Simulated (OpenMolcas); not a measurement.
**Excited-state calculation, with input and output: C2HF2 (part 1 of 2)**

System: C2HF2, multiplicity 2, SMILES [CH]=C(F)F.
Method: CASSCF/ANO-RCC-VTZP, DKH2 (OpenMolcas 26.06).

The geometry comes from this level: PBE0-D4/def2-TZVP.

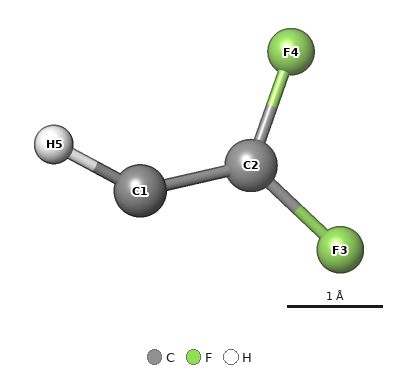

*The structure (ball-and-stick view, seen at a tilt; atoms are numbered from 1 in the order of the input).*

Input
```
&GATEWAY
  Coord
  coord.xyz
  Basis
  ANO-RCC-VTZP
  Group
  NoSym
  RICD

&SEWARD

&RASSCF
  FileOrb
  $CurrDir/step1.UnaOrb
  Spin
  2
  Nactel
  3 0 0
  Inactive
  14
  Ras2
  3
  CIRoot
  6 6 1
  OrbListing
  Nothing
```

File coord.xyz
```
5

C     -0.028200     0.912700    -0.014900
C      0.163600    -0.366100     0.124600
F      1.043800    -0.911700     0.932500
F     -0.492600    -1.313200    -0.520300
H     -0.636600     1.604500    -0.563400
```

Hardware: 1 thread of Arm Neoverse V2, 24 GiB of memory available, shared host.

Launched with:
```bash
export MOLCAS_MEM=1860
pymolcas step2.input > step2.log
```

Log
```
--- Start Module: gateway ---

                                              &GATEWAY

                       available to each process: 1.9 GB of memory, 1 thread

++    Symmetry information:
      ---------------------

                    Character Table for C1

                             E
                    a        1  x, y, xy, Rz, z, xz, Ry, yz, Rx, I
--

++    Basis set information:
      ----------------------

      Basis set label: C.ANO-RCC...4S3P2D1F.

      Electronic valence basis set:
      ------------------
      Associated Effective Charge   6.000000 au
      Associated Actual Charge      6.000000 au
      Nuclear Model: Point charge

      Shell  nPrim  nBasis  Cartesian Spherical Contaminant
         s      14       4        X
         p       9       3        X
         d       4       2                 X
         f       3       1                 X

      Basis set label: F.ANO-RCC...4S3P2D1F.

      Electronic valence basis set:
      ------------------
      Associated Effective Charge   9.000000 au
      Associated Actual Charge      9.000000 au
      Nuclear Model: Point charge

      Shell  nPrim  nBasis  Cartesian Spherical Contaminant
         s      14       4        X
         p       9       3        X
         d       4       2                 X
         f       3       1                 X

      Basis set label: H.ANO-RCC...3S2P1D.

      Electronic valence basis set:
      ------------------
      Associated Effective Charge   1.000000 au
      Associated Actual Charge      1.000000 au
      Nuclear Model: Point charge

      Shell  nPrim  nBasis  Cartesian Spherical Contaminant
         s       8       3        X
         p       4       2        X
         d       3       1                 X
--

++    Molecular structure info:
      -------------------------

                    ************************************************
                    **** Cartesian Coordinates / bohr, angstrom ****
                    ************************************************

     Center  Label                x              y              z                     x              y              z
        1      C1              -0.053290       1.724753      -0.028157             -0.028200       0.912700      -0.014900
        2      C2               0.309159      -0.691829       0.235460              0.163600      -0.366100       0.124600
        3      F3               1.972496      -1.722863       1.762170              1.043800      -0.911700       0.932500
        4      F4              -0.930879      -2.481588      -0.983225             -0.492600      -1.313200      -0.520300
        5      H5              -1.203000       3.032066      -1.064672             -0.636600       1.604500      -0.563400

                    ***************************************
                    *    InterNuclear Distances / bohr    *
                    ***************************************

               1 C1            2 C2            3 F3            4 F4            5 H5
    1 C1       0.000000
    2 C2       2.457790        0.000000
    3 F3       4.381226        2.482048        0.000000
    4 F4       4.401775        2.495221        4.067240        0.000000
    5 H5       2.026144        4.224258        6.378413        5.520966        0.000000

                    *******************************************
                    *    InterNuclear Distances / angstrom    *
                    *******************************************

               1 C1            2 C2            3 F3            4 F4            5 H5
    1 C1       0.000000
    2 C2       1.300606        0.000000
    3 F3       2.318445        1.313443        0.000000
    4 F4       2.329319        1.320414        2.152291        0.000000
    5 H5       1.072189        2.235381        3.375311        2.921569        0.000000

                    **************************************
                    *    Valence Bond Angles / degree    *
                    **************************************
                          Atom centers                 Phi
                      2 C2       1 C1       5 H5       140.62
                      1 C1       2 C2       3 F3       124.98
                      1 C1       2 C2       4 F4       125.42
                      3 F3       2 C2       4 F4       109.60

           ***************************************************************
           *              Valence Dihedral Angles / degree               *
           ***************************************************************
                    Atom centers                       Phi1     Phi2     Theta
           3 F3       2 C2       1 C1       5 H5        124.98   140.62  -180.00
           4 F4       2 C2       1 C1       5 H5        125.42   140.62    -0.00
--

            Nuclear Potential Energy            109.97603990 au

--- Stop Module: gateway /rc=_RC_ALL_IS_WELL_ ---

--- Start Module: seward ---

                                              &SEWARD

                       available to each process: 1.9 GB of memory, 1 thread

               SEWARD will generate:
                  Multipole Moment integrals up to order  2
                  Kinetic Energy integrals
                  Nuclear Attraction integrals (point charge)
                  One-Electron Hamiltonian integrals
                  Velocity integrals
                  Relativistic Douglas-Kroll-Hess integrals:
                    - Parametrization         : EXP
                    - DKH order of Hamiltonian: 2
                    - DKH order of Properties : 0
                         - multipole moment operators
                         - electric potential operators
                         - contact operators
                  Orbital angular momentum around (  0.3436  -1.0226   0.2573 )
                  Velocity quadrupole around (  0.3436  -1.0226   0.2573 )
                  Atomic mean-field integrals
                  RI decomposed two-electron repulsion integrals stored Cholesky style
                   - acCD auxiliary basis
                   - CD Threshold:   1.00E-04

                   Integrals are discarded if absolute value <: 1.00E-14
                   Integral cutoff threshold is set to       <: 1.00E-16

            Nuclear Potential Energy            109.97603990 au

      Basis set specifications :
      Symmetry species         a
      Basis functions          134

--- Stop Module: seward /rc=_RC_ALL_IS_WELL_ ---
--- Module seward spent 4 seconds ---

--- Start Module: rasscf ---

                                              &RASSCF

                       available to each process: 1.9 GB of memory, 1 thread

      Header of the ONEINT file:
      --------------------------

      OrdInt status: non-squared

      Cartesian coordinates in angstrom:
      -----------------------------------------------------
      No.  Label        X            Y            Z
      -----------------------------------------------------
       1   C1        -0.02820000   0.91270000  -0.01490000
       2   C2         0.16360000  -0.36610000   0.12460000
       3   F3         1.04380000  -0.91170000   0.93250000
       4   F4        -0.49260000  -1.31320000  -0.52030000
       5   H5        -0.63660000   1.60450000  -0.56340000
      -----------------------------------------------------
      Nuclear repulsion energy =  109.97603990

++    Wave function specifications:
      -----------------------------

      Number of closed shell electrons          28
      Number of electrons in active shells       3
      Max number of holes in RAS1 space          0
      Max nr of electrons in RAS3 space          0
      Number of inactive orbitals               14
      Number of active orbitals                  3
      Number of secondary orbitals             117
      Spin quantum number                      0.5
      State symmetry                             1
--

++    Orbital specifications:
      -----------------------

      Symmetry species                           1
                                                 a
      Frozen orbitals                            0
      Inactive orbitals                         14
      Active orbitals                            3
      RAS1 orbitals                              0
      RAS2 orbitals                              3
      RAS3 orbitals                              0
      Secondary orbitals                       117
      Deleted orbitals                           0
      Number of basis functions                134
--

++    CI expansion specifications:
      ----------------------------

      Number of CSFs                             8
      Number of determinants                     9
      Number of root(s) required                 6
      Root chosen for geometry opt.              6
      CI roots used                              1     2     3     4     5     6
      weights                                0.167 0.167 0.167 0.167 0.167 0.167
      highest root included in the CI            6
      max. size of the explicit Hamiltonian      8
--

++    Optimization specifications:
      ----------------------------

      RASSCF algorithm: LK RI/DF
      Maximum number of macro iterations       200
      Maximum number of SX iterations          100
      Threshold for RASSCF energy            1.000E-08
      Threshold for max MO rotation          1.000E-01
      Threshold for max BLB element          1.000E-04
      Level shift parameter                  5.000E-01
      Make Quasi-Newton update
--

      The MO-coefficients are taken from the file:
      step1.UnaOrb
      Title:UHF natural orbitals

      Total molecular charge    0.00

      ************************************************************************************************************************
      *                                            Wave function control section                                             *
      ************************************************************************************************************************

                                         RASSCF iterations: Energy and convergence statistics
                                         ----------------------------------------------------

          iter iter root      energy       change     param      element    value   shift minimum  type update hh:mm:ss
 Nr of preliminary CI iterations:   1
        1   1   32    0  -275.17690967    0.00E+00  -8.32E-02   17  35 1 -5.25E-02*  0.38   0.00    SX    NO    0:00:00
        2   1   21    0  -275.19685659   -1.99E-02* -4.66E-02   17  35 1 -2.74E-02*  0.35   0.00    SX    NO    0:00:00
        3   1   18    0  -275.20130385   -4.45E-03*  2.78E-02   17  35 1 -1.60E-02*  0.34   0.00    SX    NO    0:00:00
        4   1   17    0  -275.20265907   -1.36E-03*  1.69E-02   17  35 1 -9.50E-03*  0.34   0.00    SX    NO    0:00:00
        5   1   17    0  -275.20310542   -4.46E-04*  2.38E-02   17  35 1 -5.80E-03*  0.34   2.49    LS   YES    0:00:00
        6   1   15    0  -275.20334585   -2.40E-04*  2.41E-03   17  22 1 -1.19E-03*  0.34   1.03    QN   YES    0:00:00
        7   1   14    0  -275.20335915   -1.33E-05*  1.85E-03   17  22 1 -6.04E-04*  0.34   1.77    LS   YES    0:00:00
        8   1   15    0  -275.20336190   -2.75E-06* -6.17E-04   11  21 1  8.29E-04*  0.34   0.92    QN   YES    0:00:00
        9   1   12    0  -275.20336422   -2.32E-06* -3.03E-04   17  22 1 -1.06E-04*  0.34   1.09    QN   YES    0:00:00
       10   1   10    0  -275.20336442   -2.02E-07*  2.18E-04   17  38 1  5.65E-05   0.34   1.24    QN   YES    0:00:00
       11   1   10    0  -275.20336447   -4.60E-08*  7.69E-05   17  22 1 -1.99E-05   0.34   1.26    QN   YES    0:00:00
       12   1    7    0  -275.20336448   -8.18E-09   2.42E-05   13  18 1 -1.09E-05   0.34   1.25    QN   YES    0:00:00
      Convergence after 12 iterations
       13   1    7    0  -275.20336448   -1.14E-09   2.42E-05   13  18 1 -3.38E-06   0.34   1.25    QN   YES    0:00:00

      ************************************************************************************************************************
                                                      Wave function printout:
                       occupation of active orbitals, and spin coupling of open shells (u,d: Spin up or down)
      ************************************************************************************************************************

      Note: transformation to natural orbitals
      has been made, which may change the order of the CSFs.

      printout of CI-coefficients larger than  0.05 for root  1
      energy=    -275.427643
      conf/sym  111     Coeff  Weight
             1  2u0   0.92248 0.85098
             4  udu   0.10893 0.01187
             6  uud  -0.35085 0.12310
             8  0u2   0.11858 0.01406

      printout of CI-coefficients larger than  0.05 for root  2
      energy=    -275.343482
      conf/sym  111     Coeff  Weight
             2  u20   0.91253 0.83271
             3  20u  -0.11159 0.01245
             5  02u   0.39267 0.15419

      printout of CI-coefficients larger than  0.05 for root  3
      energy=    -275.203567
      conf/sym  111     Coeff  Weight
             1  2u0   0.09393 0.00882
             4  udu   0.85589 0.73254
             6  uud   0.50841 0.25848

      printout of CI-coefficients larger than  0.05 for root  4
      energy=    -275.169491
      conf/sym  111     Coeff  Weight
             2  u20   0.16352 0.02674
             3  20u   0.98054 0.96146
             5  02u  -0.09838 0.00968

      printout of CI-coefficients larger than  0.05 for root  5
      energy=    -275.045035
      conf/sym  111     Coeff  Weight
             2  u20  -0.37474 0.14043
             3  20u   0.15481 0.02397
             5  02u   0.91402 0.83543

      printout of CI-coefficients larger than  0.05 for root  6
      energy=    -275.030969
      conf/sym  111     Coeff  Weight
             1  2u0  -0.34877 0.12164
             4  udu   0.50421 0.25423
             6  uud  -0.78631 0.61828
             8  0u2  -0.07650 0.00585

      Natural orbitals and occupation numbers for root  1
      sym 1:   1.930792   1.000000   0.069208

      Natural orbitals and occupation numbers for root  2
      sym 1:   1.008583   1.973798   0.017620

      Natural orbitals and occupation numbers for root  3
      sym 1:   1.008859   1.000000   0.991141

      Natural orbitals and occupation numbers for root  4
      sym 1:   1.955607   0.072837   0.971556

      Natural orbitals and occupation numbers for root  5
      sym 1:   0.046032   1.951733   1.002235

      Natural orbitals and occupation numbers for root  6
      sym 1:   1.377463   1.000000   0.622537

      ************************************************************************************************************************
      *                                                    Final results                                                     *
      ************************************************************************************************************************

++    Final optimization conditions:
      ------------------------------

      Average CI energy                            -275.20336448
      RASSCF energy for state  6                   -275.03096939
      Super-CI energy                                -0.00000000
      RASSCF energy change                           -0.00000000
      Max change in MO coefficients              -2.764E-05
      Max non-diagonal density matrix element     2.419E-05
      Maximum BLB matrix element                 -3.384E-06
      (orbital pair  13,  18 in symmetry   1)
      Norm of electronic gradient            1.546E-01
--

      Final state energy(ies):
      ------------------------

::    RASSCF root number  1 Total energy:   -275.42764316
::    RASSCF root number  2 Total energy:   -275.34348210
::    RASSCF root number  3 Total energy:   -275.20356674
::    RASSCF root number  4 Total energy:   -275.16949052
::    RASSCF root number  5 Total energy:   -275.04503496
::    RASSCF root number  6 Total energy:   -275.03096939
      Von Neumann Entropy (Root   1) =  0.71698

      Mulliken population analysis for root number:  1
      -----------------------------------------------

++    Molecular charges:
      ------------------

      Mulliken charges per centre
      ---------------------------

                C1      C2      F3      F4      H5
      Total    6.3501  5.3612  9.2359  9.2470  0.8059

      N-E     -0.3501  0.6388 -0.2359 -0.2470  0.1941

      Total electronic charge=   31.000000
```

Run time: the OpenMolcas run behind this (5 atoms in its input) took 17 s on one thread of Arm Neoverse V2. The machine was shared with other jobs.
